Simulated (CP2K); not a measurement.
# CH5AsSi (SMILES C1[SiH2][AsH]1) at PM6

Aim: the energy change on altering one bond length of CH5AsSi at PM6, from 2 runs. 

The results are computed with CP2K 2026.2.

### 1 Starting point

CH5AsSi: 8 atoms, total charge 0, spin state singlet. SMILES: `C1[SiH2][AsH]1`. The coordinates come from a PBE0-D4/def2-TZVP relaxation.

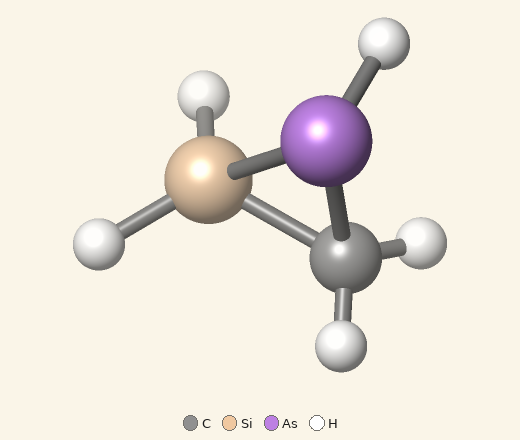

The structure, seen from a chosen angle (carbon grey, silicon light orange, arsenic purple, hydrogen white).

### 2 The energy at PM6

Contents of molecule.xyz:

```xyz
8

C     -0.770300     0.017900    -0.576000
Si     0.707800     0.663100     0.315700
As    -0.538100    -1.122700     1.107200
H     -0.667200    -0.524000    -1.509300
H     -1.690700     0.591800    -0.522300
H      0.581300     1.973900     0.990500
H      2.040800     0.422300    -0.277100
H      0.428400    -2.079400     0.415600
```

Contents of mol.inp:

```
&GLOBAL
    PROJECT_NAME mol
    RUN_TYPE ENERGY
    PRINT_LEVEL MEDIUM
&END
&FORCE_EVAL
    METHOD QS
    &DFT
        &QS
            METHOD PM6
            EPS_DEFAULT 1.0E-10
            &SE
                &COULOMB
                    CUTOFF [angstrom] 50
                    RC_RANGE [angstrom] 0
                &END
                &EXCHANGE
                    CUTOFF [angstrom] 50
                    RC_RANGE [angstrom] 0
                &END
            &END
        &END
        &POISSON
            PERIODIC NONE
            POISSON_SOLVER ANALYTIC
        &END
        &SCF
            SCF_GUESS ATOMIC
            EPS_SCF 1.0E-06
            MAX_SCF 50
            &OT
                MINIMIZER CG
                PRECONDITIONER FULL_SINGLE_INVERSE
            &END
            &OUTER_SCF
                EPS_SCF 1.0E-06
                MAX_SCF 10
            &END
        &END
        ! extra output
        &PRINT
            &MOMENTS
                PERIODIC F
                REFERENCE COM
                MAX_MOMENT 1
            &END
            &MO_CUBES
                NLUMO 3
                NHOMO -1
                WRITE_CUBE F
            &END
            &HIRSHFELD OFF
            &END
        &END
    &END
    ! structure
    &SUBSYS
        ! vacuum box
        &CELL
            ABC 13.7 14.1 12.6
            PERIODIC NONE
        &END
        &TOPOLOGY
            COORD_FILE_NAME molecule.xyz
            COORD_FILE_FORMAT XYZ
            &CENTER_COORDINATES
            &END
        &END
    &END
&END
```

Started as:

```bash
OMP_NUM_THREADS=1 cp2k.psmp -i mol.inp -o mol.out
```

Standard output:

```text
CP2K| version string:                                       CP2K version 2026.2
[...]
 GLOBAL| Method name                                                        CP2K
[...]
 GLOBAL| Run type                                                         ENERGY
[...]
                             - Atoms:                                          8
[...]
                             - Spherical basis functions:                     27
[...]
 Number of electrons:                                                         18
[...]
     1 OT CG       0.80E-01    0.0     0.27237207       -10.8695379468 -1.09E+01
[...]
     1 OT CG       0.80E-01    0.0     0.00000090       -14.2617076871 -2.11E-11
  *** SCF run converged in     1 steps ***
  Core-core repulsion energy [eV]:                            713.14095051986249
  Core Hamiltonian energy [eV]:                              -604.26464681257983
  Two-electron integral energy [eV]:                         -993.91421206386553
  Electronic energy [eV]:                                   -1101.22175284451259
  Total energy [eV]:                                         -388.08080232465011
  Atomic reference energy [eV]:                               389.33597196091472
  Heat of formation [kcal/mol]:                                28.94490172752713
[...]
 SE_DIPOLE| Moment [Debye]         -1.39327979       0.05577691      -0.30284115
 SE_DIPOLE| Derivative [a.u.]       0.00000000       0.00000000       0.00000000
 *** WARNING in qs_scf_post_se.F:140 :: Printing of MO cube files not ***
 *** implemented for Semi-Empirical method.                           ***
 ENERGY| Total FORCE_EVAL ( QS ) energy [hartree]            -14.261707687135733
[...]
```

It took 0.58 s on 1 thread of Arm Neoverse V2, shared host.

### 3 The distorted shape, same level

Contents of molecule.xyz:

```xyz
8

C     -1.836703     0.210541    -0.101759
Si    -0.358603     0.855741     0.789941
As    -1.604503    -0.930059     1.581441
H     -1.733603    -0.331359    -1.035059
H     -2.757103     0.784441    -0.048059
H     -0.485103     2.166541     1.464741
H      2.040800     0.422300    -0.277100
H     -0.638003    -1.886759     0.889841
```

mol.inp, as its differences from that of step 2:

```diff
@@ -6,3 +6,3 @@
 &FORCE_EVAL
-    METHOD QS
+    METHOD QUICKSTEP
     &DFT
@@ -26,2 +26,3 @@
         &END
+        # self-consistent field
         &SCF
@@ -39,3 +40,2 @@
         &END
-        ! extra output
         &PRINT
@@ -55,7 +55,7 @@
     &END
-    ! structure
+    # structure
     &SUBSYS
-        ! vacuum box
+        # vacuum box
         &CELL
-            ABC 13.7 14.1 12.6
+            ABC 14.8 14.1 12.6
             PERIODIC NONE
```

Started as:

```bash
OMP_NUM_THREADS=1 cp2k.psmp -i mol.inp -o mol.out
```

Standard output:

```text
CP2K| version string:                                       CP2K version 2026.2
[...]
 GLOBAL| Method name                                                        CP2K
[...]
 GLOBAL| Run type                                                         ENERGY
[...]
                             - Atoms:                                          8
[...]
                             - Spherical basis functions:                     27
[...]
 Number of electrons:                                                         18
[...]
     1 OT CG       0.80E-01    0.0     0.26383445       -10.9604956321 -1.10E+01
[...]
     4 OT CG       0.27E+00    0.0     0.00000047       -14.1124221847 -4.40E-11
  *** SCF run converged in     4 steps ***
  Core-core repulsion energy [eV]:                            691.41138066027418
  Core Hamiltonian energy [eV]:                              -598.21900212048502
  Two-electron integral energy [eV]:                         -954.42183150919993
  Electronic energy [eV]:                                   -1075.42991787508504
  Total energy [eV]:                                         -384.01853721481081
  Atomic reference energy [eV]:                               389.33597196091472
  Heat of formation [kcal/mol]:                               122.62296802092638
[...]
 SE_DIPOLE| Moment [Debye]         -1.66008930       0.43864496      -0.03974212
 SE_DIPOLE| Derivative [a.u.]       0.00000000       0.00000000       0.00000000
 *** WARNING in qs_scf_post_se.F:140 :: Printing of MO cube files not ***
 *** implemented for Semi-Empirical method.                           ***
 ENERGY| Total FORCE_EVAL ( QS ) energy [hartree]            -14.112422184742567
[...]
```

Wall time 0.6 s (1 thread of Arm Neoverse V2, shared host).

### 4 What came out

Level: PM6.

| quantity | value |
| --- | --- |
| first shape: total energy | -14.26171 Eh |
| first shape: dipole moment | 1.43 D |
| first shape: heat of formation | 28.9 kcal/mol |
| distorted shape: total energy | -14.11242 Eh |
| distorted shape: dipole moment | 1.72 D |
| distorted shape: heat of formation | 122.6 kcal/mol |
| energy change with the Si2–H7 bond stretched from 1.479 to 2.662 Å | 4.062 eV |

One bond (distorted shape) is far stretched, which a spin-restricted single reference describes badly. With the Si2–H7 bond stretched from 1.479 to 2.662 Å the energy rises by 4.06 eV (392 kJ/mol). The first shape isn't relaxed at this level, so the change isn't measured from a minimum. A restricted reference can't describe the breaking bond well at this length.
